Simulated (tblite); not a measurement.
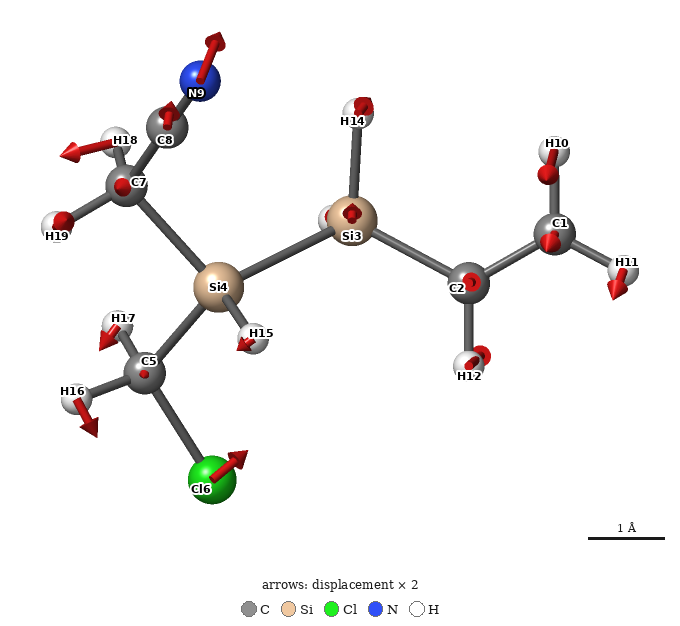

A relaxation of C₅H₁₀ClNSi₂. The starting structure is drawn; red arrows show the displacements, magnified 2 times. The two geometries are superimposed by the best rigid fit.

The picture is a ball-and-stick view, seen at a tilt.

All numbers below come from tblite 0.8.0, GFN2-xTB geometry optimisation, gas phase. 

> What happened in the run?

Over 123 geometry steps the energy falls by 12.4 kcal/mol. The atom that moves furthest after the best rigid fit is an H atom (0.59 Å). By element the largest moves are H 0.59 Å, N 0.50 Å, Cl 0.33 Å, C 0.24 Å, Si 0.17 Å. Among the contacts that change: Si–Si 2.241 → 2.330 Å, C–Si 1.804 → 1.881 Å, C–Si 1.878 → 1.933 Å, C–H 1.132 → 1.088 Å. Bond angles that change, for instance: Si–Si–H 109.1° → 118.1°, C–Si–H 112.4° → 104.7°, Si–C–H 107.0° → 114.2°. Among other motions, groups turn about C–Si by about 25°. Cost: 2.2 s on 1 thread of Arm Neoverse N1 (shared host).
